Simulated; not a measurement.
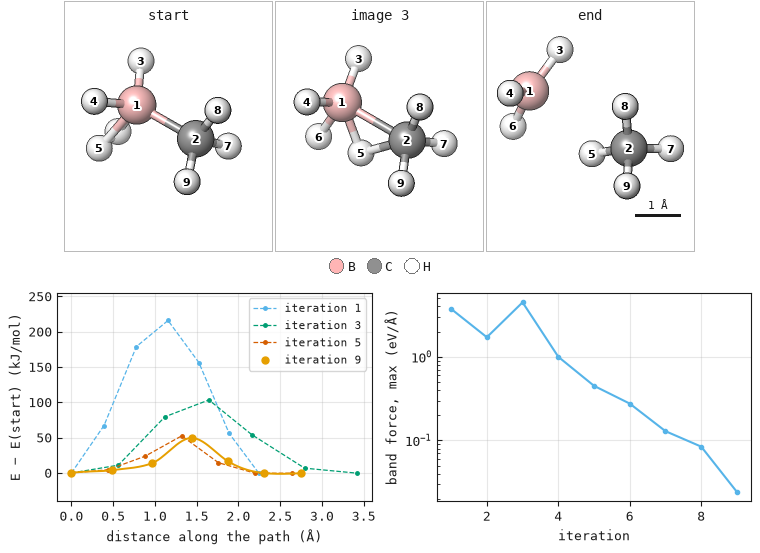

A search for the minimum-energy path of CH$_{7}$B by the nudged elastic band. Images are numbered from 0 (start) to 6 (end). The plot follows the band through its iterations. Style: ball-and-stick. Shown at a tilt.

Theory: RKS PBE0-D4/def2-SVP. Settings: 5 movable images; climbing image.

Q: Did the band converge, and can the barrier be trusted?

A: The run is converged, with reservations. The band converged in 9 iterations. The largest component of the band force went from 3.7 to 0.024 eV/Å. The climbing image converged on the top of the path. The largest force component is 0.36 eV/Å at the start and 0.32 eV/Å at the end; unless such forces sit on atoms held in place, that end is no minimum, and the barrier measured from it can be far off. The first iteration put the highest image at 216.0 kJ/mol. The barrier is about 49.6 kJ/mol in both directions, with image 3 at the top; the ends have nearly the same energy.

Cost: the run behind this (9 atoms in its input) took 54 s (wall time) on 2 threads (processor not recorded). Command: `dft run in.yaml --threads 2 --pin off --events-out ev --progress --plain --max-ram 4352MiB`. The program was a development build.
